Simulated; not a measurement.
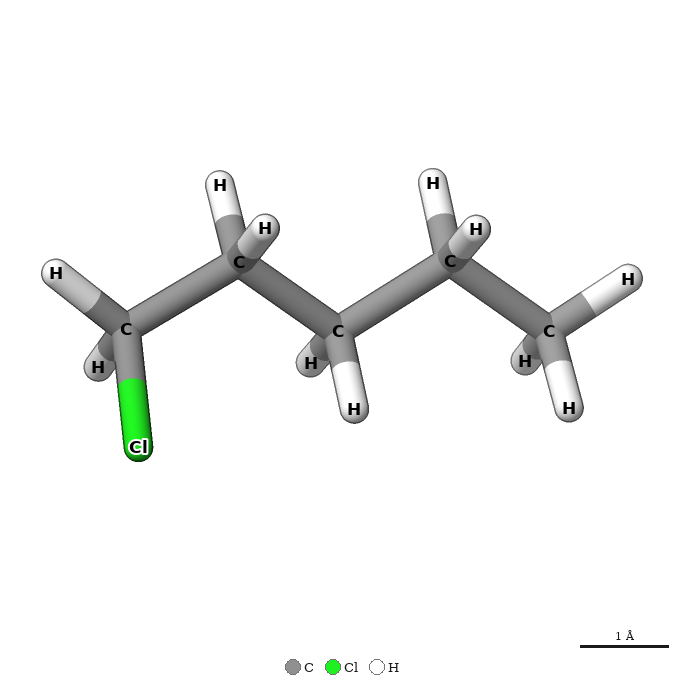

Starting geometry of the run.

The calculation was set up as follows.

```yaml
crystal:
  periodic: [false, false, false]
  atoms:
    - {symbol: C, position_ang: [-1.557665, -1.643160, -1.193554]}
    - {symbol: C, position_ang: [-0.881092, -1.081282, 0.044377]}
    - {symbol: C, position_ang: [0.060696, 0.069414, -0.268598]}
    - {symbol: C, position_ang: [0.738156, 0.632691, 0.967757]}
    - {symbol: C, position_ang: [1.688082, 1.774295, 0.691919]}
    - {symbol: Cl, position_ang: [0.842202, 3.224389, 0.070570]}
    - {symbol: H, position_ang: [-2.144087, -0.874170, -1.703875]}
    - {symbol: H, position_ang: [-2.232195, -2.465440, -0.944715]}
    - {symbol: H, position_ang: [-0.820979, -2.022017, -1.907558]}
    - {symbol: H, position_ang: [-0.326411, -1.877542, 0.554794]}
    - {symbol: H, position_ang: [-1.641426, -0.738870, 0.755836]}
    - {symbol: H, position_ang: [-0.492947, 0.868132, -0.772793]}
    - {symbol: H, position_ang: [0.826022, -0.268234, -0.979144]}
    - {symbol: H, position_ang: [1.321588, -0.157094, 1.458641]}
    - {symbol: H, position_ang: [-0.013963, 0.959543, 1.693293]}
    - {symbol: H, position_ang: [2.205566, 2.092642, 1.595876]}
    - {symbol: H, position_ang: [2.428472, 1.506715, -0.062826]}
basis:
  gaussian: {orbitals: "6-31G*"}
hamiltonian: {xc: {name: PBE}}
md: {timestep: 2 fs, n_steps: 20, ensemble: nvt_langevin, temperature: 1000, initial_velocities: maxwell_boltzmann, friction: 0.01, seed: 543}
```

It was started with:

```sh
dft run in.yaml --threads 2 --pin off --events-out ev --progress --plain --max-ram 22528MiB --backend cpu
```

What the program printed (its end):

```
mean field -17873.26182523 eV, -656.8302571452 hartree, gradient 1.6e-5 eV, S^2 0.000000; 1 other end points of the search recorded, 0 dependent functions left out
the calculation of the forces begins
reference -17873.26185360 eV, -656.8302581878 hartree; 29, 29 occupied and 87, 87 virtual orbitals, 1550 factors
md step    20: t =    40.00 fs  T =   637.7 K  F+E_penalty+E_count = -17873.26182523 eV  E_kin = 1.401312 eV  (51 SCF iters)
Total energy: -17873.26185360 eV, -656.8302581878 hartree
Atom 0 at    -1.356340    -1.733272    -1.604750 Å, force     0.694373    -1.082019     2.593609 eV/Å
Atom 1 at    -0.968988    -1.102558    -0.143119 Å, force     1.134450     2.160396    -3.274510 eV/Å
Atom 2 at     0.172846     0.064286    -0.347980 Å, force    -1.968411    -1.370118     1.209926 eV/Å
Atom 3 at     0.712227     0.531706     1.001859 Å, force     0.146205     2.636573    -0.846176 eV/Å
Atom 4 at     1.709430     1.812045     0.865092 Å, force    -1.141771    -0.940563    -0.603454 eV/Å
Atom 5 at     0.854028     3.403851     0.149428 Å, force     0.630304    -1.436167     1.086537 eV/Å
Atom 6 at    -1.690306    -1.157362    -2.456210 Å, force     0.298161     1.034589    -0.218427 eV/Å
Atom 7 at    -2.225656    -2.297526    -1.306819 Å, force    -0.848424    -0.870345    -0.218261 eV/Å
Atom 8 at    -0.589385    -2.508134    -1.904549 Å, force    -0.414501     0.838437     0.066296 eV/Å
Atom 9 at    -0.512231    -1.901679     0.412003 Å, force     0.175280    -0.713626     0.642215 eV/Å
Atom 10 at    -1.857898    -0.697191     0.392753 Å, force     0.323876    -0.145780    -0.268651 eV/Å
Atom 11 at    -0.251243     0.898908    -0.919466 Å, force    -0.123039     0.103034    -0.081950 eV/Å
Atom 12 at     0.990283    -0.375599    -0.922268 Å, force     0.275962    -0.116827    -0.297633 eV/Å
Atom 13 at     1.292409    -0.257092     1.427723 Å, force     0.997573    -0.886163     0.570604 eV/Å
Atom 14 at    -0.057007     0.767556     1.802113 Å, force     0.342121     0.051669    -0.938952 eV/Å
Atom 15 at     2.092784     1.900184     1.883577 Å, force     0.115702     1.150202     0.212802 eV/Å
Atom 16 at     2.568706     1.728785     0.152685 Å, force    -0.637863    -0.413292     0.366026 eV/Å
Dipole moment:     0.135694    -0.511360     0.166343 e Å
```

Self-consistency was reached.

Cost: the run behind this (17 atoms in its input) needed 48 s (wall time) on 2 threads of AMD EPYC 7R13. The host was shared with other jobs. The program was a development build.
